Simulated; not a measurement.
# Molecular dynamics of SnH₂Cl₂ (part 1 of 4)

System: SnH₂Cl₂.
Method: RKS B3LYP/def2-SVP.

It belongs to a series of runs on one base structure; here: dynamics from the highest image of the converged band.

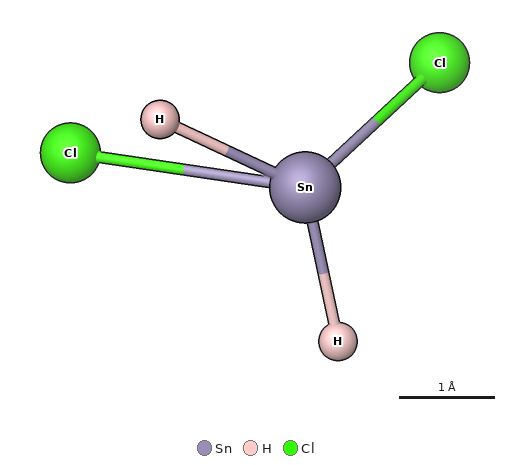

**Figure 1.** The input geometry (ball-and-stick view, seen at a tilt). Sticks mark near contacts. Bond lengths as drawn: Cl–Sn 2.38 to 2.66 Å and H–Sn 1.73 to 1.79 Å.

**Input**
```yaml
crystal:
  periodic: [false, false, false]
  atoms:
    - { symbol: Sn, position_ang: [-0.299291, 0.072749, 0.401324] }
    - { symbol: H, position_ang: [0.957409, -0.081288, 1.660281] }
    - { symbol: Cl, position_ang: [2.359517, -0.009822, 0.514527] }
    - { symbol: H, position_ang: [-0.579018, 1.347848, -0.738481] }
    - { symbol: Cl, position_ang: [-0.961718, -1.876285, -0.792352] }
basis:
  gaussian: { orbitals: def2-SVP }
hamiltonian:
  xc: b3lyp
md:
  timestep: 0.5
  n_steps: 200
  ensemble: nve
  temperature: 300.0
  initial_velocities: maxwell_boltzmann
  seed: 3024
```

Run as:
```bash
dft run input.yaml --threads 1 --pin off --max-ram 2048MiB --backend cpu --events-out ev --progress --plain --runs-dir out
```

**The program's output**
```
Engine: dft, aarch64-unknown-linux-gnu
Functional definition: B3LYP
  parameter a0 = 0.2
  parameter ax = 0.72
  parameter ac = 0.81
  exchange = (1 - a0 - ax)*slater_x + ax*b88_x + a0*exact_x
  correlation = (1 - ac)*vwn_rpa_c + ac*lyp_c
822 factors; integrals over basis functions are off by at most 2.5e-4 eV
mean field evaluation 1: about -30902.9240 eV, gradient 2.0e1 eV
mean field evaluation 2: about -30898.5873 eV, gradient 4.2e1 eV
mean field evaluation 4: about -30904.2491 eV, gradient 2.4e0 eV
mean field evaluation 8: about -30904.2686 eV, gradient 2.3e-2 eV
mean field -30904.26855497 eV, -1135.7109217295 hartree, gradient 8.0e-5 eV, S^2 0.000000; 0 other end points of the search recorded, 0 dependent functions left out
the calculation of the forces begins
reference -30904.26878906 eV, -1135.7109303323 hartree; 29, 29 occupied and 43, 43 virtual orbitals, 822 factors
md step     0: t =     0.00 fs  T =   300.0 K  F+E_penalty+E_count = -30904.26855497 eV  E_kin = 0.116334 eV  conserved = -30904.15222097 eV  (23 SCF iters)
these checks for a lower state are left out or cut short: starts, cluster_reference, orbital_swaps, neighbouring_geometries, increment
822 factors; integrals over basis functions are off by at most 2.5e-4 eV
mean field evaluation 16: about -30904.2672 eV, gradient 1.4e-3 eV
mean field -30904.26732132 eV, -1135.7108763936 hartree, gradient 9.3e-6 eV, S^2 0.000000; 0 other end points of the search recorded, 0 dependent functions left out
the calculation of the forces begins
reference -30904.26755533 eV, -1135.7108849934 hartree; 29, 29 occupied and 43, 43 virtual orbitals, 822 factors
md step     1: t =     0.50 fs  T =   296.8 K  F+E_penalty+E_count = -30904.26732132 eV  E_kin = 0.115101 eV  conserved = -30904.15222081 eV  (28 SCF iters)
[... from here on the SCF iterations and repeated set-up lines of each step are left out, up to the last step ...]
md step     2: t =     1.00 fs  T =   287.5 K  F+E_penalty+E_count = -30904.26368273 eV  E_kin = 0.111478 eV  conserved = -30904.15220453 eV  (28 SCF iters)
md step     3: t =     1.50 fs  T =   272.7 K  F+E_penalty+E_count = -30904.25792834 eV  E_kin = 0.105756 eV  conserved = -30904.15217228 eV  (28 SCF iters)
md step     4: t =     2.00 fs  T =   253.9 K  F+E_penalty+E_count = -30904.25059449 eV  E_kin = 0.098468 eV  conserved = -30904.15212674 eV  (28 SCF iters)
md step     5: t =     2.50 fs  T =   233.0 K  F+E_penalty+E_count = -30904.24242119 eV  E_kin = 0.090348 eV  conserved = -30904.15207327 eV  (28 SCF iters)
md step     6: t =     3.00 fs  T =   212.1 K  F+E_penalty+E_count = -30904.23427115 eV  E_kin = 0.082253 eV  conserved = -30904.15201796 eV  (29 SCF iters)
md step     7: t =     3.50 fs  T =   193.6 K  F+E_penalty+E_count = -30904.22702500 eV  E_kin = 0.075056 eV  conserved = -30904.15196900 eV  (28 SCF iters)
md step     8: t =     4.00 fs  T =   179.3 K  F+E_penalty+E_count = -30904.22146056 eV  E_kin = 0.069527 eV  conserved = -30904.15193330 eV  (23 SCF iters)
md step     9: t =     4.50 fs  T =   170.8 K  F+E_penalty+E_count = -30904.21814427 eV  E_kin = 0.066228 eV  conserved = -30904.15191596 eV  (23 SCF iters)
md step    10: t =     5.00 fs  T =   168.7 K  F+E_penalty+E_count = -30904.21735243 eV  E_kin = 0.065433 eV  conserved = -30904.15191903 eV  (23 SCF iters)
md step    11: t =     5.50 fs  T =   173.0 K  F+E_penalty+E_count = -30904.21903951 eV  E_kin = 0.067098 eV  conserved = -30904.15194122 eV  (23 SCF iters)
md step    12: t =     6.00 fs  T =   182.8 K  F+E_penalty+E_count = -30904.22285892 eV  E_kin = 0.070881 eV  conserved = -30904.15197790 eV  (22 SCF iters)
md step    13: t =     6.50 fs  T =   196.5 K  F+E_penalty+E_count = -30904.22823213 eV  E_kin = 0.076209 eV  conserved = -30904.15202284 eV  (23 SCF iters)
md step    14: t =     7.00 fs  T =   212.4 K  F+E_penalty+E_count = -30904.23444846 eV  E_kin = 0.082380 eV  conserved = -30904.15206854 eV  (28 SCF iters)
md step    15: t =     7.50 fs  T =   228.7 K  F+E_penalty+E_count = -30904.24077940 eV  E_kin = 0.088671 eV  conserved = -30904.15210849 eV  (28 SCF iters)
md step    16: t =     8.00 fs  T =   243.6 K  F+E_penalty+E_count = -30904.24658407 eV  E_kin = 0.094447 eV  conserved = -30904.15213735 eV  (28 SCF iters)
md step    17: t =     8.50 fs  T =   255.9 K  F+E_penalty+E_count = -30904.25139370 eV  E_kin = 0.099242 eV  conserved = -30904.15215181 eV  (24 SCF iters)
md step    18: t =     9.00 fs  T =   265.1 K  F+E_penalty+E_count = -30904.25496528 eV  E_kin = 0.102815 eV  conserved = -30904.15215067 eV  (28 SCF iters)
md step    19: t =     9.50 fs  T =   271.2 K  F+E_penalty+E_count = -30904.25730293 eV  E_kin = 0.105168 eV  conserved = -30904.15213462 eV  (28 SCF iters)
md step    20: t =    10.00 fs  T =   274.8 K  F+E_penalty+E_count = -30904.25865036 eV  E_kin = 0.106545 eV  conserved = -30904.15210554 eV  (28 SCF iters)
md step    21: t =    10.50 fs  T =   276.9 K  F+E_penalty+E_count = -30904.25946172 eV  E_kin = 0.107395 eV  conserved = -30904.15206635 eV  (28 SCF iters)
md step    22: t =    11.00 fs  T =   279.4 K  F+E_penalty+E_count = -30904.26035759 eV  E_kin = 0.108337 eV  conserved = -30904.15202030 eV  (28 SCF iters)
md step    23: t =    11.50 fs  T =   283.9 K  F+E_penalty+E_count = -30904.26207403 eV  E_kin = 0.110103 eV  conserved = -30904.15197078 eV  (27 SCF iters)
md step    24: t =    12.00 fs  T =   292.7 K  F+E_penalty+E_count = -30904.26540998 eV  E_kin = 0.113489 eV  conserved = -30904.15192071 eV  (23 SCF iters)
md step    25: t =    12.50 fs  T =   307.7 K  F+E_penalty+E_count = -30904.27117802 eV  E_kin = 0.119305 eV  conserved = -30904.15187295 eV  (23 SCF iters)
md step    26: t =    13.00 fs  T =   330.9 K  F+E_penalty+E_count = -30904.28015945 eV  E_kin = 0.128330 eV  conserved = -30904.15182989 eV  (23 SCF iters)
md step    27: t =    13.50 fs  T =   364.3 K  F+E_penalty+E_count = -30904.29306579 eV  E_kin = 0.141272 eV  conserved = -30904.15179354 eV  (23 SCF iters)
md step    28: t =    14.00 fs  T =   409.4 K  F+E_penalty+E_count = -30904.31050642 eV  E_kin = 0.158741 eV  conserved = -30904.15176564 eV  (23 SCF iters)
md step    29: t =    14.50 fs  T =   467.3 K  F+E_penalty+E_count = -30904.33296186 eV  E_kin = 0.181214 eV  conserved = -30904.15174753 eV  (28 SCF iters)
md step    30: t =    15.00 fs  T =   539.0 K  F+E_penalty+E_count = -30904.36076282 eV  E_kin = 0.209022 eV  conserved = -30904.15174033 eV  (28 SCF iters)
md step    31: t =    15.50 fs  T =   624.9 K  F+E_penalty+E_count = -30904.39407456 eV  E_kin = 0.242330 eV  conserved = -30904.15174479 eV  (27 SCF iters)
md step    32: t =    16.00 fs  T =   725.0 K  F+E_penalty+E_count = -30904.43288799 eV  E_kin = 0.281127 eV  conserved = -30904.15176111 eV  (27 SCF iters)
md step    33: t =    16.50 fs  T =   838.7 K  F+E_penalty+E_count = -30904.47701963 eV  E_kin = 0.325231 eV  conserved = -30904.15178872 eV  (27 SCF iters)
md step    34: t =    17.00 fs  T =   965.2 K  F+E_penalty+E_count = -30904.52612383 eV  E_kin = 0.374298 eV  conserved = -30904.15182596 eV  (27 SCF iters)
md step    35: t =    17.50 fs  T =  1103.3 K  F+E_penalty+E_count = -30904.57972051 eV  E_kin = 0.427850 eV  conserved = -30904.15187008 eV  (27 SCF iters)
md step    36: t =    18.00 fs  T =  1251.5 K  F+E_penalty+E_count = -30904.63723890 eV  E_kin = 0.485322 eV  conserved = -30904.15191725 eV  (25 SCF iters)
md step    37: t =    18.50 fs  T =  1408.3 K  F+E_penalty+E_count = -30904.69807541 eV  E_kin = 0.546112 eV  conserved = -30904.15196303 eV  (27 SCF iters)
md step    38: t =    19.00 fs  T =  1572.2 K  F+E_penalty+E_count = -30904.76166136 eV  E_kin = 0.609659 eV  conserved = -30904.15200207 eV  (27 SCF iters)
md step    39: t =    19.50 fs  T =  1742.0 K  F+E_penalty+E_count = -30904.82753522 eV  E_kin = 0.675505 eV  conserved = -30904.15203020 eV  (27 SCF iters)
md step    40: t =    20.00 fs  T =  1916.9 K  F+E_penalty+E_count = -30904.89539341 eV  E_kin = 0.743346 eV  conserved = -30904.15204780 eV  (27 SCF iters)
md step    41: t =    20.50 fs  T =  2096.6 K  F+E_penalty+E_count = -30904.96507906 eV  E_kin = 0.813018 eV  conserved = -30904.15206099 eV  (27 SCF iters)
md step    42: t =    21.00 fs  T =  2280.7 K  F+E_penalty+E_count = -30905.03649104 eV  E_kin = 0.884411 eV  conserved = -30904.15208042 eV  (27 SCF iters)
md step    43: t =    21.50 fs  T =  2468.7 K  F+E_penalty+E_count = -30905.10943294 eV  E_kin = 0.957315 eV  conserved = -30904.15211754 eV  (27 SCF iters)
md step    44: t =    22.00 fs  T =  2659.4 K  F+E_penalty+E_count = -30905.18343926 eV  E_kin = 1.031254 eV  conserved = -30904.15218512 eV  (27 SCF iters)
md step    45: t =    22.50 fs  T =  2850.3 K  F+E_penalty+E_count = -30905.25759509 eV  E_kin = 1.105300 eV  conserved = -30904.15229469 eV  (27 SCF iters)
md step    46: t =    23.00 fs  T =  3037.7 K  F+E_penalty+E_count = -30905.33040295 eV  E_kin = 1.177957 eV  conserved = -30904.15244559 eV  (27 SCF iters)
md step    47: t =    23.50 fs  T =  3216.2 K  F+E_penalty+E_count = -30905.39980492 eV  E_kin = 1.247181 eV  conserved = -30904.15262377 eV  (26 SCF iters)
md step    48: t =    24.00 fs  T =  3379.7 K  F+E_penalty+E_count = -30905.46337654 eV  E_kin = 1.310566 eV  conserved = -30904.15281087 eV  (26 SCF iters)
md step    49: t =    24.50 fs  T =  3521.6 K  F+E_penalty+E_count = -30905.51860604 eV  E_kin = 1.365621 eV  conserved = -30904.15298487 eV  (26 SCF iters)
md step    50: t =    25.00 fs  T =  3636.3 K  F+E_penalty+E_count = -30905.56321926 eV  E_kin = 1.410097 eV  conserved = -30904.15312223 eV  (27 SCF iters)
md step    51: t =    25.50 fs  T =  3719.4 K  F+E_penalty+E_count = -30905.59550206 eV  E_kin = 1.442294 eV  conserved = -30904.15320833 eV  (27 SCF iters)
md step    52: t =    26.00 fs  T =  3768.3 K  F+E_penalty+E_count = -30905.61451268 eV  E_kin = 1.461275 eV  conserved = -30904.15323761 eV  (27 SCF iters)
md step    53: t =    26.50 fs  T =  3782.9 K  F+E_penalty+E_count = -30905.62015560 eV  E_kin = 1.466943 eV  conserved = -30904.15321223 eV  (30 SCF iters)
md step    54: t =    27.00 fs  T =  3765.0 K  F+E_penalty+E_count = -30905.61314337 eV  E_kin = 1.460004 eV  conserved = -30904.15313897 eV  (30 SCF iters)
md step    55: t =    27.50 fs  T =  3718.2 K  F+E_penalty+E_count = -30905.59487494 eV  E_kin = 1.441844 eV  conserved = -30904.15303128 eV  (25 SCF iters)
md step    56: t =    28.00 fs  T =  3647.3 K  F+E_penalty+E_count = -30905.56723731 eV  E_kin = 1.414334 eV  conserved = -30904.15290318 eV  (29 SCF iters)
md step    57: t =    28.50 fs  T =  3557.8 K  F+E_penalty+E_count = -30905.53239793 eV  E_kin = 1.379632 eV  conserved = -30904.15276597 eV  (29 SCF iters)
md step    58: t =    29.00 fs  T =  3455.6 K  F+E_penalty+E_count = -30905.49262662 eV  E_kin = 1.339996 eV  conserved = -30904.15263015 eV  (29 SCF iters)
md step    59: t =    29.50 fs  T =  3346.3 K  F+E_penalty+E_count = -30905.45013363 eV  E_kin = 1.297628 eV  conserved = -30904.15250594 eV  (29 SCF iters)
md step    60: t =    30.00 fs  T =  3235.2 K  F+E_penalty+E_count = -30905.40693529 eV  E_kin = 1.254539 eV  conserved = -30904.15239672 eV  (29 SCF iters)
md step    61: t =    30.50 fs  T =  3126.7 K  F+E_penalty+E_count = -30905.36478719 eV  E_kin = 1.212482 eV  conserved = -30904.15230551 eV  (29 SCF iters)
md step    62: t =    31.00 fs  T =  3024.7 K  F+E_penalty+E_count = -30905.32513655 eV  E_kin = 1.172901 eV  conserved = -30904.15223536 eV  (29 SCF iters)
md step    63: t =    31.50 fs  T =  2931.8 K  F+E_penalty+E_count = -30905.28908384 eV  E_kin = 1.136897 eV  conserved = -30904.15218651 eV  (30 SCF iters)
md step    64: t =    32.00 fs  T =  2850.1 K  F+E_penalty+E_count = -30905.25737971 eV  E_kin = 1.105222 eV  conserved = -30904.15215743 eV  (30 SCF iters)
md step    65: t =    32.50 fs  T =  2780.7 K  F+E_penalty+E_count = -30905.23044256 eV  E_kin = 1.078295 eV  conserved = -30904.15214772 eV  (30 SCF iters)
md step    66: t =    33.00 fs  T =  2723.7 K  F+E_penalty+E_count = -30905.20837103 eV  E_kin = 1.056215 eV  conserved = -30904.15215624 eV  (30 SCF iters)
md step    67: t =    33.50 fs  T =  2678.8 K  F+E_penalty+E_count = -30905.19096459 eV  E_kin = 1.038783 eV  conserved = -30904.15218142 eV  (30 SCF iters)
md step    68: t =    34.00 fs  T =  2644.6 K  F+E_penalty+E_count = -30905.17775586 eV  E_kin = 1.025536 eV  conserved = -30904.15222025 eV  (29 SCF iters)
md step    69: t =    34.50 fs  T =  2619.5 K  F+E_penalty+E_count = -30905.16805471 eV  E_kin = 1.015785 eV  conserved = -30904.15226986 eV  (29 SCF iters)
md step    70: t =    35.00 fs  T =  2601.1 K  F+E_penalty+E_count = -30905.16099563 eV  E_kin = 1.008668 eV  conserved = -30904.15232755 eV  (29 SCF iters)
md step    71: t =    35.50 fs  T =  2587.0 K  F+E_penalty+E_count = -30905.15559032 eV  E_kin = 1.003201 eV  conserved = -30904.15238915 eV  (29 SCF iters)
md step    72: t =    36.00 fs  T =  2574.5 K  F+E_penalty+E_count = -30905.15079492 eV  E_kin = 0.998345 eV  conserved = -30904.15244961 eV  (29 SCF iters)
md step    73: t =    36.50 fs  T =  2560.9 K  F+E_penalty+E_count = -30905.14558759 eV  E_kin = 0.993083 eV  conserved = -30904.15250431 eV  (26 SCF iters)
md step    74: t =    37.00 fs  T =  2544.0 K  F+E_penalty+E_count = -30905.13904382 eV  E_kin = 0.986495 eV  conserved = -30904.15254917 eV  (29 SCF iters)
md step    75: t =    37.50 fs  T =  2521.6 K  F+E_penalty+E_count = -30905.13040404 eV  E_kin = 0.977823 eV  conserved = -30904.15258078 eV  (29 SCF iters)
md step    76: t =    38.00 fs  T =  2492.5 K  F+E_penalty+E_count = -30905.11913061 eV  E_kin = 0.966535 eV  conserved = -30904.15259586 eV  (29 SCF iters)
md step    77: t =    38.50 fs  T =  2455.9 K  F+E_penalty+E_count = -30905.10495215 eV  E_kin = 0.952359 eV  conserved = -30904.15259332 eV  (29 SCF iters)
md step    78: t =    39.00 fs  T =  2412.0 K  F+E_penalty+E_count = -30905.08788686 eV  E_kin = 0.935314 eV  conserved = -30904.15257310 eV  (29 SCF iters)
md step    79: t =    39.50 fs  T =  2361.4 K  F+E_penalty+E_count = -30905.06825379 eV  E_kin = 0.915720 eV  conserved = -30904.15253411 eV  (29 SCF iters)
md step    80: t =    40.00 fs  T =  2306.0 K  F+E_penalty+E_count = -30905.04668600 eV  E_kin = 0.894210 eV  conserved = -30904.15247553 eV  (29 SCF iters)
md step    81: t =    40.50 fs  T =  2248.0 K  F+E_penalty+E_count = -30905.02414151 eV  E_kin = 0.871744 eV  conserved = -30904.15239742 eV  (29 SCF iters)
md step    82: t =    41.00 fs  T =  2190.9 K  F+E_penalty+E_count = -30905.00189751 eV  E_kin = 0.849595 eV  conserved = -30904.15230262 eV  (29 SCF iters)
md step    83: t =    41.50 fs  T =  2138.6 K  F+E_penalty+E_count = -30904.98149708 eV  E_kin = 0.829297 eV  conserved = -30904.15219997 eV  (29 SCF iters)
md step    84: t =    42.00 fs  T =  2095.3 K  F+E_penalty+E_count = -30904.96460429 eV  E_kin = 0.812499 eV  conserved = -30904.15210553 eV  (29 SCF iters)
md step    85: t =    42.50 fs  T =  2064.8 K  F+E_penalty+E_count = -30904.95274630 eV  E_kin = 0.800705 eV  conserved = -30904.15204111 eV  (28 SCF iters)
md step    86: t =    43.00 fs  T =  2050.0 K  F+E_penalty+E_count = -30904.94697442 eV  E_kin = 0.794946 eV  conserved = -30904.15202808 eV  (29 SCF iters)
md step    87: t =    43.50 fs  T =  2051.3 K  F+E_penalty+E_count = -30904.94753835 eV  E_kin = 0.795460 eV  conserved = -30904.15207796 eV  (29 SCF iters)
md step    88: t =    44.00 fs  T =  2066.9 K  F+E_penalty+E_count = -30904.95370108 eV  E_kin = 0.801513 eV  conserved = -30904.15218775 eV  (29 SCF iters)
md step    89: t =    44.50 fs  T =  2092.5 K  F+E_penalty+E_count = -30904.96378215 eV  E_kin = 0.811444 eV  conserved = -30904.15233800 eV  (29 SCF iters)
md step    90: t =    45.00 fs  T =  2122.2 K  F+E_penalty+E_count = -30904.97544947 eV  E_kin = 0.822951 eV  conserved = -30904.15249894 eV  (29 SCF iters)
md step    91: t =    45.50 fs  T =  2149.5 K  F+E_penalty+E_count = -30904.98617685 eV  E_kin = 0.833539 eV  conserved = -30904.15263810 eV  (25 SCF iters)
md step    92: t =    46.00 fs  T =  2168.8 K  F+E_penalty+E_count = -30904.99373257 eV  E_kin = 0.841001 eV  conserved = -30904.15273204 eV  (29 SCF iters)
md step    93: t =    46.50 fs  T =  2175.9 K  F+E_penalty+E_count = -30904.99655210 eV  E_kin = 0.843782 eV  conserved = -30904.15277020 eV  (29 SCF iters)
md step    94: t =    47.00 fs  T =  2169.2 K  F+E_penalty+E_count = -30904.99392237 eV  E_kin = 0.841169 eV  conserved = -30904.15275317 eV  (29 SCF iters)
md step    95: t =    47.50 fs  T =  2148.9 K  F+E_penalty+E_count = -30904.98598174 eV  E_kin = 0.833290 eV  conserved = -30904.15269157 eV  (29 SCF iters)
md step    96: t =    48.00 fs  T =  2117.1 K  F+E_penalty+E_count = -30904.97357685 eV  E_kin = 0.820977 eV  conserved = -30904.15259996 eV  (29 SCF iters)
md step    97: t =    48.50 fs  T =  2077.3 K  F+E_penalty+E_count = -30904.95804719 eV  E_kin = 0.805553 eV  conserved = -30904.15249374 eV  (29 SCF iters)
md step    98: t =    49.00 fs  T =  2033.6 K  F+E_penalty+E_count = -30904.94099067 eV  E_kin = 0.788604 eV  conserved = -30904.15238649 eV  (29 SCF iters)
md step    99: t =    49.50 fs  T =  1990.2 K  F+E_penalty+E_count = -30904.92405155 eV  E_kin = 0.771763 eV  conserved = -30904.15228898 eV  (29 SCF iters)
md step   100: t =    50.00 fs  T =  1951.0 K  F+E_penalty+E_count = -30904.90875103 eV  E_kin = 0.756543 eV  conserved = -30904.15220835 eV  (29 SCF iters)
md step   101: t =    50.50 fs  T =  1919.2 K  F+E_penalty+E_count = -30904.89636756 eV  E_kin = 0.744219 eV  conserved = -30904.15214836 eV  (29 SCF iters)
md step   102: t =    51.00 fs  T =  1897.3 K  F+E_penalty+E_count = -30904.88786336 eV  E_kin = 0.735752 eV  conserved = -30904.15211168 eV  (29 SCF iters)
md step   103: t =    51.50 fs  T =  1887.0 K  F+E_penalty+E_count = -30904.88384355 eV  E_kin = 0.731745 eV  conserved = -30904.15209861 eV  (29 SCF iters)
md step   104: t =    52.00 fs  T =  1888.8 K  F+E_penalty+E_count = -30904.88454586 eV  E_kin = 0.732438 eV  conserved = -30904.15210828 eV  (29 SCF iters)
md step   105: t =    52.50 fs  T =  1902.4 K  F+E_penalty+E_count = -30904.88985159 eV  E_kin = 0.737713 eV  conserved = -30904.15213852 eV  (29 SCF iters)
md step   106: t =    53.00 fs  T =  1926.7 K  F+E_penalty+E_count = -30904.89931841 eV  E_kin = 0.747132 eV  conserved = -30904.15218621 eV  (29 SCF iters)
md step   107: t =    53.50 fs  T =  1959.8 K  F+E_penalty+E_count = -30904.91223473 eV  E_kin = 0.759988 eV  conserved = -30904.15224631 eV  (29 SCF iters)
md step   108: t =    54.00 fs  T =  1999.6 K  F+E_penalty+E_count = -30904.92770135 eV  E_kin = 0.775389 eV  conserved = -30904.15231193 eV  (29 SCF iters)
```

Time and hardware: the B3LYP/def2-SVP dynamics run behind this (5 atoms in its input) needed 10 min of wall time on one thread of Arm Neoverse V1, with a peak memory of 0.15 GiB. The host was shared, so the time is rough. The program was a development build.
